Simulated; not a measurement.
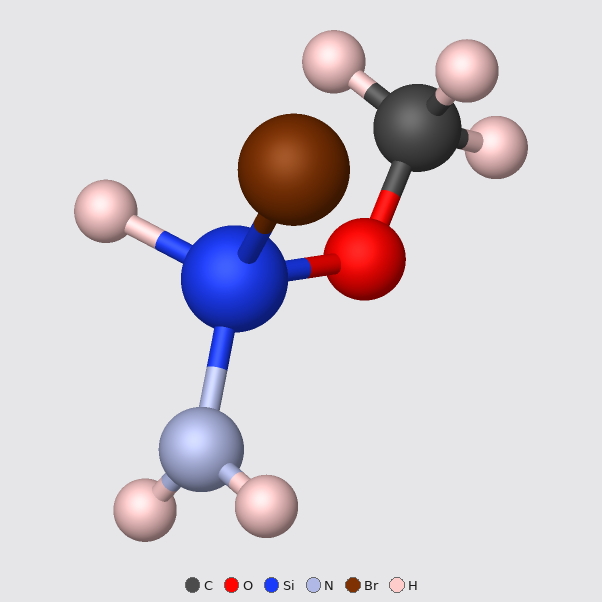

Figure made from data computed with an electronic-structure code.

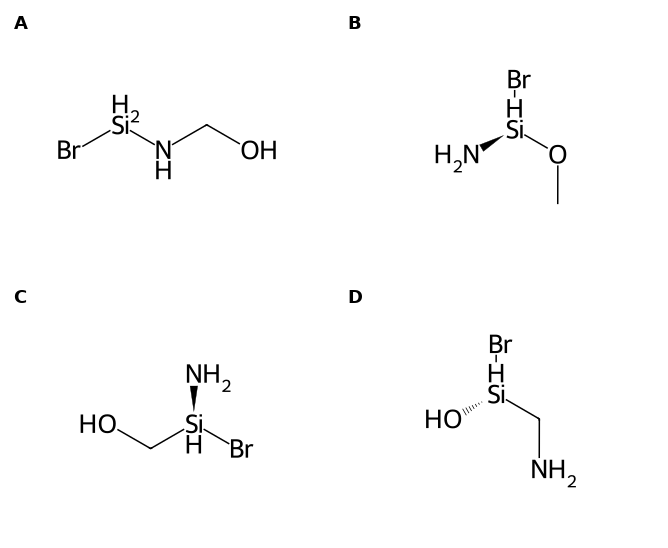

Which structural formula matches the 3D model?

Answer. B, `CO[Si@@H](N)Br`.

Time and hardware: 4 timed runs behind this needed 24 to 54 s of wall time each, on 2 threads of AMD EPYC 7R13, plus one NVIDIA H100 GPU for 2 of the runs. Shared hosts and GPUs; development build.
